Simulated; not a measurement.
# YbSe (Fm-3m): the equilibrium volume, part 2 of 2

At what volume is YbSe (Fm-3m) free of pressure? The cell was built by placing the elements on the sites of a structure type; the runs don't test whether it is the stable form.

DFT PBE+U (U_eff = 6 eV on Yb 4f), scalar-relativistic, plane waves, PAW.

**3. Relaxing cell and atoms**

The input, input.yaml:

```yaml
crystal:
  lattice:
    - [0.0, 3.0386059169, 3.0386059169]
    - [3.0386059169, 0.0, 3.0386059169]
    - [3.0386059169, 3.0386059169, 0.0]
  atoms:
    - { symbol: Yb, position: [0.5, 0.5, 0.5] }
    - { symbol: Se, position: [0.0, 0.0, 0.0] }
basis:
  ecutwfc: 420
kpoints:
  mp_grid: { grid: [8, 8, 8] }
hamiltonian:
  xc: pbe
  hubbard: { sites: [{ species: Yb, l: f, u_eff: 6.0 }] }
scf:
  occupations: { method: gaussian, width: 0.02 }
output:
  forces: true
  stress: true
  eigenvalues: true
relax:
  adjacent_minimum: "off"
  f_tol: 0.01
  max_steps: 50
  cell: { stress_tol: 0.1 }
```

Command:

```console
$ dft run input.yaml --threads 8 --pin off --max-ram 14336MiB --backend cpu --events-out ev --progress --plain --runs-dir out
```

The log of the run:

```text
Warning: RAYON_NUM_THREADS=8 ignored (pool sized by the plan → 8); use --threads N
Yb: projections on atomic orbitals take those of the free atom [Kr 4d10] 4f14 5s2 5p6 5d0 6s2, of charge +0.00 (hamiltonian.pseudopotentials.projection_atoms); the dataset's partial waves leave at most 1.5e-4 of an orbital's norm unspanned inside its sphere
Se: projections on atomic orbitals take those of the free atom [Ar] 3d10 4s2 4p4, of charge +0.00 (hamiltonian.pseudopotentials.projection_atoms); the dataset's partial waves leave at most 2.3e-6 of an orbital's norm unspanned inside its sphere
Engine: dft, x86_64-unknown-linux-gnu
Pseudopotentials: kind: paw
Pseudopotential: Yb, paw, valence charge 24, recommended cutoff 420 eV (normal), Yb.paw
Pseudopotential: Se, paw, valence charge 16, recommended cutoff 420 eV (normal), Se.paw
Functional definition: PBE
  parameter kappa = 0.804
  parameter beta = 0.06672455060314922
  exchange = pbe_x(kappa = kappa, mu = beta*pi^2/3)
  correlation = pbe_c(beta = beta)
Crystal: 2 atoms, lattice volume = 56.112 Å³
Basis set: ecut = 420 eV, 1067 PW (Γ), exchange–correlation on 60×60×60 points (8 copies of the dense FFT grid, shifted against one another)
Bands: 24, of which v1, the nominal top of the filled ones, is band 20 counted from 1 (19 counted from 0)
Symmetry: 48 space group operations
Space group: Fm-3m (ITA 225), of the structure as read, at distance tolerance 3.8e-5 Å
k-points: 29 of 512
Non-local potential: Yb, projectors of the file, l = 0: 3, l = 1: 2, l = 2: 2, l = 3: 3
Non-local potential: Se, projectors of the file, l = 0: 2, l = 1: 2, l = 2: 3, l = 3: 1
PAW form: soft (Blöchl's): semilocal exchange-correlation on the pseudo side does not see the compensation charge
PAW one-centre angular grid: Yb, 590 points (default); XC on 64 Gauss nodes
PAW one-centre angular grid: Se, 590 points (default); XC on 64 Gauss nodes
Initial density: superposition of atomic densities (chi_scale 0.1, normalization cell)
Initial wavefunctions: pseudopotential atomic-orbital guess
Functional: x = pbe(κ = 0.804, μ = 0.2195149727645171), c = pbe(β = 0.06672455060314922)
SCF iter   1: F=—  HF=-19267.996831 eV  |F-HF|=—  |Δ(HF+E_count)|=         —  Δρ=4.75e-2  dr2=1.26e0  ethr=3.10e-3  ⟨swp⟩=5.1  Hψ=2946  notcnv=0
preconditioner: auto → none  [insulator: Δε(μ)=2.203 eV  Ē_g=11.855 eV  σ=0.020 eV  W_gap=1.00  n_scr=14 (ndim 8)  ℏωp=26.2 eV  f_vac=0.000  D(μ)=0.00/eV (n_scr^D=0)  ε∞_Penn≈5.9]
SCF iter   2: F=—  HF=-19268.007011 eV  |F-HF|=—  |Δ(HF+E_count)|=   1.02e-2  Δρ=3.62e-2  dr2=5.47e-1  ethr=3.10e-3  ⟨swp⟩=3.0  Hψ=1833  notcnv=0
SCF iter   3: F=—  HF=-19267.714248 eV  |F-HF|=—  |Δ(HF+E_count)|=   2.93e-1  Δρ=1.83e-2  dr2=1.63e-1  ethr=1.37e-3  ⟨swp⟩=3.0  Hψ=1813  notcnv=0
SCF iter   4: F=—  HF=-19267.695830 eV  |F-HF|=—  |Δ(HF+E_count)|=   1.84e-2  Δρ=5.18e-3  dr2=1.52e-2  ethr=4.07e-4  ⟨swp⟩=3.0  Hψ=1564  notcnv=0
SCF iter   5: F=—  HF=-19267.699979 eV  |F-HF|=—  |Δ(HF+E_count)|=   4.15e-3  Δρ=9.79e-4  dr2=4.04e-4  ethr=3.80e-5  ⟨swp⟩=2.5  Hψ=1314  notcnv=0
SCF iter   6: F=—  HF=-19267.700012 eV  |F-HF|=—  |Δ(HF+E_count)|=   3.28e-5  Δρ=2.64e-4  dr2=2.70e-5  ethr=1.01e-6  ⟨swp⟩=2.0  Hψ=1276  notcnv=0
SCF iter   7: F=—  HF=-19267.700049 eV  |F-HF|=—  |Δ(HF+E_count)|=   3.71e-5  Δρ=5.03e-5  dr2=7.87e-7  ethr=6.75e-8  ⟨swp⟩=2.1  Hψ=1060  notcnv=0
SCF iter   8: F=-19267.700050 eV  HF=-19267.700050 eV  |F-HF|=1.59e-9  |Δ(HF+E_count)|=   1.04e-6  Δρ=4.60e-6  dr2=9.42e-9  ethr=2.50e-10  ⟨swp⟩=8.2  Hψ=4035  notcnv=0
SCF 1 converged in 8 iterations: F = -19267.700050 eV  dr2 = 9.42e-9
relax step   1: F+E_penalty+E_count = -19267.70005017 eV  Δ(F+E_penalty+E_count) = +0.000e0 eV  max|allowed force component| = 3.865e-29 eV/Å  Δτ_max = 0.0000 Å  P = -2.338 GPa  Ω = 56.112 Å³  (8 SCF iters, dr2 threshold 1.00e-7 eV, accepted)
Crystal: 2 atoms, lattice volume = 52.503 Å³
Basis set: ecut = 420 eV, 965 PW (Γ), exchange–correlation on 60×60×60 points (8 copies of the dense FFT grid, shifted against one another)
Initial density: handed on by an earlier stage of this run
Initial wavefunctions: those handed on with the density
iter 1 solved again at ethr=5.74e-6 eV; its pass at ethr=3.10e-3 eV (dr2=2.30e-3 eV) is discarded
SCF iter   1: F=—  HF=-19267.723551 eV  |F-HF|=—  |Δ(HF+E_count)|=         —  Δρ=1.81e-3  dr2=2.19e-3  ethr=5.74e-6  ⟨swp⟩=2.1  Hψ=4633  notcnv=0
preconditioner: auto → none  [insulator: Δε(μ)=1.125 eV  Ē_g=11.276 eV  σ=0.020 eV  W_gap=1.00  n_scr=14 (ndim 8)  ℏωp=27.1 eV  f_vac=0.029  D(μ)=0.00/eV (n_scr^D=0)  ε∞_Penn≈6.8]
SCF iter   2: F=—  HF=-19267.722896 eV  |F-HF|=—  |Δ(HF+E_count)|=   6.55e-4  Δρ=8.24e-4  dr2=3.80e-4  ethr=5.47e-6  ⟨swp⟩=2.2  Hψ=1111  notcnv=0
SCF iter   3: F=—  HF=-19267.722998 eV  |F-HF|=—  |Δ(HF+E_count)|=   1.02e-4  Δρ=7.20e-4  dr2=1.71e-4  ethr=9.50e-7  ⟨swp⟩=2.0  Hψ=1254  notcnv=0
SCF iter   4: F=—  HF=-19267.723093 eV  |F-HF|=—  |Δ(HF+E_count)|=   9.51e-5  Δρ=5.64e-4  dr2=1.59e-4  ethr=4.27e-7  ⟨swp⟩=3.0  Hψ=1520  notcnv=0
SCF iter   5: F=—  HF=-19267.723012 eV  |F-HF|=—  |Δ(HF+E_count)|=   8.18e-5  Δρ=1.57e-4  dr2=1.21e-5  ethr=3.97e-7  ⟨swp⟩=2.2  Hψ=1173  notcnv=0
SCF iter   6: F=—  HF=-19267.723006 eV  |F-HF|=—  |Δ(HF+E_count)|=   5.13e-6  Δρ=2.68e-5  dr2=3.87e-7  ethr=3.02e-8  ⟨swp⟩=2.0  Hψ=1293  notcnv=0
SCF iter   7: F=-19267.723006 eV  HF=-19267.723006 eV  |F-HF|=2.17e-8  |Δ(HF+E_count)|=   8.61e-8  Δρ=6.48e-6  dr2=1.37e-8  ethr=5.00e-10  ⟨swp⟩=7.4  Hψ=3868  notcnv=0
SCF 2 converged in 7 iterations: F = -19267.723006 eV  dr2 = 1.37e-8
relax step   2: F+E_penalty+E_count = -19267.72300635 eV  Δ(F+E_penalty+E_count) = -2.296e-2 eV  max|allowed force component| = 4.477e-29 eV/Å  Δτ_max = 0.0000 Å  P = +0.584 GPa  Ω = 52.503 Å³  energy of the carried Pulay correction = +1.300e-3 eV  (7 SCF iters, dr2 threshold 2.00e-7 eV, accepted)
Crystal: 2 atoms, lattice volume = 53.187 Å³
Basis set: ecut = 420 eV, 1037 PW (Γ), exchange–correlation on 60×60×60 points (8 copies of the dense FFT grid, shifted against one another)
iter 1 solved again at ethr=2.95e-7 eV; its pass at ethr=3.10e-3 eV (dr2=1.18e-4 eV) is discarded
SCF iter   1: F=—  HF=-19267.723893 eV  |F-HF|=—  |Δ(HF+E_count)|=         —  Δρ=3.85e-4  dr2=7.97e-5  ethr=2.95e-7  ⟨swp⟩=3.0  Hψ=4441  notcnv=0
preconditioner: auto → none  [insulator: Δε(μ)=1.195 eV  Ē_g=11.240 eV  σ=0.020 eV  W_gap=1.00  n_scr=14 (ndim 8)  ℏωp=26.9 eV  f_vac=0.039  D(μ)=0.00/eV (n_scr^D=0)  ε∞_Penn≈6.7]
SCF iter   2: F=—  HF=-19267.723872 eV  |F-HF|=—  |Δ(HF+E_count)|=   2.14e-5  Δρ=1.57e-4  dr2=1.74e-5  ethr=1.99e-7  ⟨swp⟩=2.0  Hψ=1020  notcnv=0
SCF iter   3: F=—  HF=-19267.723876 eV  |F-HF|=—  |Δ(HF+E_count)|=   4.45e-6  Δρ=2.04e-4  dr2=1.42e-5  ethr=4.34e-8  ⟨swp⟩=2.9  Hψ=1392  notcnv=0
SCF iter   4: F=—  HF=-19267.723874 eV  |F-HF|=—  |Δ(HF+E_count)|=   2.49e-6  Δρ=4.53e-5  dr2=1.38e-6  ethr=3.56e-8  ⟨swp⟩=2.7  Hψ=1340  notcnv=0
SCF iter   5: F=—  HF=-19267.723873 eV  |F-HF|=—  |Δ(HF+E_count)|=   3.72e-7  Δρ=1.19e-5  dr2=9.54e-8  ethr=5.00e-10  ⟨swp⟩=5.3  Hψ=4315  notcnv=0
SCF iter   6: F=-19267.723873 eV  HF=-19267.723873 eV  |F-HF|=2.39e-9  |Δ(HF+E_count)|=   2.54e-8  Δρ=2.90e-6  dr2=3.31e-9  ethr=2.39e-10  ⟨swp⟩=6.0  Hψ=3364  notcnv=0
SCF 3 converged in 6 iterations: F = -19267.723873 eV  dr2 = 3.31e-9
relax step   3: F+E_penalty+E_count = -19267.72387349 eV  Δ(F+E_penalty+E_count) = -8.671e-4 eV  max|allowed force component| = 2.791e-29 eV/Å  Δτ_max = 0.0000 Å  P = -0.050 GPa  Ω = 53.187 Å³  energy of the carried Pulay correction = +1.042e-3 eV  (6 SCF iters, dr2 threshold 2.00e-7 eV, accepted)
Initial wavefunctions: pseudopotential atomic-orbital guess (no wavefunctions were taken with the density)
iter 1 solved again at ethr=1.24e-7 eV; its pass at ethr=3.10e-3 eV (dr2=4.95e-5 eV) is discarded
SCF iter   1: F=—  HF=-19267.722964 eV  |F-HF|=—  |Δ(HF+E_count)|=         —  Δρ=6.32e-5  dr2=4.42e-7  ethr=1.24e-7  ⟨swp⟩=4.9  Hψ=5779  notcnv=0
preconditioner: auto → none  [insulator: Δε(μ)=1.192 eV  Ē_g=11.241 eV  σ=0.020 eV  W_gap=1.00  n_scr=14 (ndim 8)  ℏωp=26.9 eV  f_vac=0.039  D(μ)=0.00/eV (n_scr^D=0)  ε∞_Penn≈6.7]
SCF iter   2: F=—  HF=-19267.722966 eV  |F-HF|=—  |Δ(HF+E_count)|=   1.74e-6  Δρ=8.37e-5  dr2=2.54e-6  ethr=1.10e-9  ⟨swp⟩=3.0  Hψ=1775  notcnv=0
SCF iter   3: F=—  HF=-19267.722965 eV  |F-HF|=—  |Δ(HF+E_count)|=   2.16e-7  Δρ=3.34e-5  dr2=3.98e-7  ethr=1.10e-9  ⟨swp⟩=3.0  Hψ=1502  notcnv=0
SCF iter   4: F=—  HF=-19267.722965 eV  |F-HF|=—  |Δ(HF+E_count)|=   3.16e-7  Δρ=6.92e-6  dr2=5.45e-9  ethr=9.95e-10  ⟨swp⟩=2.9  Hψ=1374  notcnv=0
SCF iter   5: F=—  HF=-19267.722965 eV  |F-HF|=—  |Δ(HF+E_count)|=   7.72e-9  Δρ=2.36e-6  dr2=6.50e-10  ethr=1.36e-11  ⟨swp⟩=2.9  Hψ=1518  notcnv=0
SCF iter   6: F=-19267.722965 eV  HF=-19267.722965 eV  |F-HF|=1.09e-11  |Δ(HF+E_count)|=   1.69e-9  Δρ=1.41e-7  dr2=4.64e-12  ethr=1.00e-12  ⟨swp⟩=4.4  Hψ=3830  notcnv=0
SCF 4 converged in 6 iterations: F = -19267.722965 eV  dr2 = 4.64e-12
relax step   4: F+E_penalty+E_count = -19267.72296506 eV  Δ(F+E_penalty+E_count) = +9.084e-4 eV  max|allowed force component| = 3.451e-29 eV/Å  Δτ_max = 0.0000 Å  P = -0.067 GPa  Ω = 53.187 Å³  stress off target by 6.71e-2 GPa  SCF on the basis re-selected at this cell (its energy is not comparable with the rows above)  (6 SCF iters)
basis re-selected at this cell: Δ(F+E_penalty+E_count) = +9.084e-4 eV, ΔP = -0.017 GPa vs the last step (what re-selecting the basis moved, of the pressure what is left beyond the Pulay correction that the steps carried, after the strain that the cell walked since its last selection, with what the two solves' SCF thresholds leave and, on support functions, any second-order correction that the steps lacked; it is no measure of the basis error at this ecutwfc). This SCF's stress stands 6.71e-2 GPa from its target on what of the cell is left free (relax.cell.stress_tol is 1.00e-1 GPa) and its largest allowed force component is 3.45e-29 eV/Å (relax.f_tol is 1.00e-2 eV/Å): within both
SCF converged after 6 iterations
Free energy (F): -19267.722965 eV
Harris-Foulkes:  -19267.722965 eV  (|F-HF|=1.09e-11)
Internal energy: -19267.722965 eV  (E = F + TS)
E sigma→0 (E₀):  -19267.722965 eV
Fermi energy:    11.067818 eV
--- Per-component energies (eV) ---
  E_band       = -330.096338
  E_kinetic    = 471.871196
  E_local      = -8364.240611  (includes V_loc(G=0)·N_el)
  E_nonlocal   = -31.855326
  E_hartree    = 3807.203377
  E_xc         = -267.437668
  E_vxc        = -301.511733  (∫ρ·V_xc dr)
  E_hubbard    = 0.102209  (on-site DFT+U / exact-exchange correction)
  E_vhub       = -41.693097  (the Hubbard potential's part of the band-sum identity)
  E_paw        = -9273.366595  (= ΣΔE_a)
  E_vpaw       = 322.927077  (= ΣTr[D̂ρ^β])
  E_aug_tail   = -0.000618  (compensation charges beyond the density's cutoff)
  E_ewald      = -5609.998929
  E_smearing   = -0.000000  (= −TS)
  E_closure    = 0.000000  (closes the sum)
  Σ components = -19267.722965   (vs F -19267.722965, Δ=0.00e0)
--- Forces (eV/Å), atoms counted from 1 ---
  atom   1  Yb     0.00000000    -0.00000000     0.00000000
  atom   2  Se    -0.00000000    -0.00000000     0.00000000
  max |Σ_I F_I| component: 6.56e-29 eV/Å
--- Stress (GPa, compression-positive) ---
       -0.067077      -0.000000      -0.000000
       -0.000000      -0.067077      -0.000000
       -0.000000      -0.000000      -0.067077
  P = ⅓ Tr σ = -0.0671 GPa (-0.671 kbar)
--- Band table (eV; the first three rows and the last of 29) ---
  k-point 0: bands = ["-39.0359", "-36.2162", "-36.2162", "-36.2106", "-36.2106", "-36.2106", "-11.5683", "-11.5683", "-11.5683", "-2.1736", "8.8787", "8.8787", "8.8787", "9.5506", "9.6596", "9.6596", "9.6596", "10.4723", "10.4723", "10.4723", "12.3942", "13.6925", "13.6925", "13.6925"]
  k-point 1: bands = ["-39.0354", "-36.2162", "-36.2162", "-36.2106", "-36.2106", "-36.2106", "-11.5902", "-11.5698", "-11.5698", "-2.0684", "8.4286", "8.8231", "8.8231", "9.5580", "9.6470", "9.6470", "9.6601", "10.0324", "10.2425", "10.2425", "13.0927", "13.9738", "13.9738", "14.0258"]
  k-point 2: bands = ["-39.0344", "-36.2162", "-36.2162", "-36.2106", "-36.2106", "-36.2106", "-11.6424", "-11.5735", "-11.5735", "-1.8024", "7.3916", "8.6538", "8.6538", "9.5711", "9.6180", "9.6180", "9.6612", "9.7582", "9.8853", "9.8853", "13.5088", "14.6888", "14.6888", "15.4645"]
  k-point 28: bands = ["-39.0324", "-36.2162", "-36.2159", "-36.2106", "-36.2106", "-36.2105", "-11.6441", "-11.6441", "-11.6192", "-1.4806", "7.7350", "7.8268", "7.8268", "9.6119", "9.6119", "9.6279", "9.6279", "9.6431", "9.6492", "9.7334", "14.4923", "14.4923", "14.9578", "16.8011"]
Occupation matrices written to <dir>
--- Relaxed structure (3 steps of the walk, 3 accepted, 1 SCFs on fresh bases) ---
  F+E_penalty+E_count = -19267.72296506 eV   max|allowed force component| = 3.451e-29 eV/Å   (the final SCF, on the basis selected at the relaxed cell)
  cell:  # Å, volume = 53.1865 Å³
    - [-7.133520846053826e-34, 2.9848597672695303, 2.9848597672695303]
    - [2.9848597672695303, 5.095372032895584e-35, 2.9848597672695303]
    - [2.9848597672695303, 2.9848597672695303, 1.0190744065791179e-34]
  atoms:
    - { symbol: Yb, position: [0.5, 0.5, 0.5] }
    - { symbol: Se, position: [-2.574894742196146e-35, 7.262523631737855e-36, 4.4235371212177863e-35] }
```

Run time: 2.1 s. Hardware: 8 threads of Intel Xeon Platinum 8488C (Sapphire Rapids), shared host; peak memory 0.54 GiB.

Relaxation path:

```csv
step,energy from step 1 (meV/atom),largest force component (eV/Å),pressure (GPa),volume (Å³/atom)
1,0.0,0.000,-2.34,28.056
2,-11.5,0.000,0.58,26.252
3,-11.9,0.000,-0.05,26.593
4,-11.5,0.000,-0.07,26.593
```

Step 1 is the start. Step 4 repeats the geometry before it on a plane-wave basis chosen anew for the final cell, which shifts the energy by +0.5 meV/atom. The run keeps the 48 symmetry operations that it found, so it can't reach a distortion that breaks them.

Read off: volume 26.593 Å³/atom, pressure -0.07 GPa, mesh gap 1.19 eV.

**4. The cell, before and after**

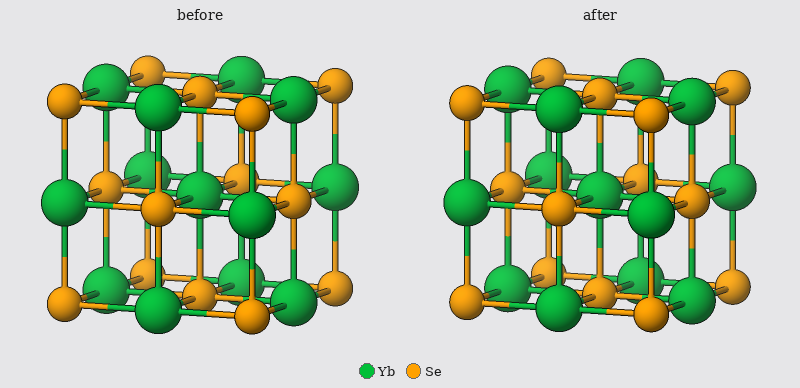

Before and after, drawn at the same scale. Drawn in the start's conventional cell.

The cell before and after:

| cell as typed | before | after | change |
| --- | --- | --- | --- |
| a (Å) | 4.297 | 4.221 | -1.8 % |
| b (Å) | 4.297 | 4.221 | -1.8 % |
| c (Å) | 4.297 | 4.221 | -1.8 % |
| volume (Å³/atom) | 28.056 | 26.593 | -5.2 % |
| shortest distance (Å) | 3.039 | 2.985 | -1.8 % |
| space group | Fm-3m | Fm-3m | same |

**5. Results**

The summary covers parts 1 to 2. Changes of volume or cell count from the first structure of part 1.

```
         quantity                                                                      value
           volume                                                             26.593 Å³/atom
         pressure                                                                  -0.07 GPa
conventional cell  a = 5.970 Å, b = 5.970 Å, c = 5.970 Å, α = 90.00°, β = 90.00°, γ = 90.00°
  gap on the mesh                                                                    1.19 eV
```

**Reading.** Over the 2 runs shown the cell moved from 28.06 to 26.59 Å³/atom, a change of -5.2 %, where the pressure is zero within 0.07 GPa. Spin–orbit coupling is left out, though the cell holds Yb; it splits the 4f levels.
